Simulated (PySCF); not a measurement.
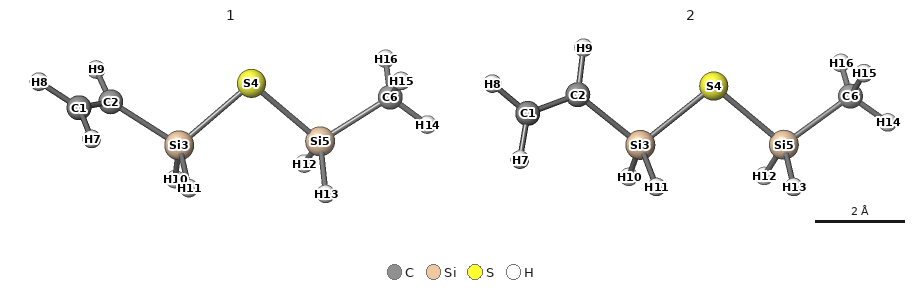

Two geometries of C₃H₁₀SSi₂, drawn at one scale. One is the start of a relaxation, the other its converged end. Style: ball-and-stick. Shown at a tilt.

Computed with PBE0-D3(BJ)/def2-SVP geometry optimisation, gas phase (PySCF 2.14.0, density-fitted response routines). 

Q: Which one is relaxed?

A: Structure 1 is the relaxed one. The start comes from GFN2-xTB. The largest move after the best rigid fit is that of H7, 1.21 Å. By element the largest moves are H 1.21 Å, C 0.39 Å, Si 0.16 Å, S 0.08 Å. Near-neighbour distances that change, for instance: Si3–H10 1.463 → 1.496 Å, Si3–H11 1.462 → 1.495 Å, C1–H7 1.078 → 1.096 Å, Si5–C6 1.888 → 1.871 Å. Bond angles that change, for instance: C2–Si3–H11 113.1° → 109.2°, Si3–S4–Si5 103.3° → 100.0°, C2–Si3–S4 104.3° → 107.3°. Among other motions, groups turn about C2–Si3 by about 50°. The energy falls by 16.8 kJ/mol in 12 geometry steps. Largest force component: 0.78 eV/Å at the start, 0.021 eV/Å at the end. The run took roughly 100 core-seconds on a shared host.
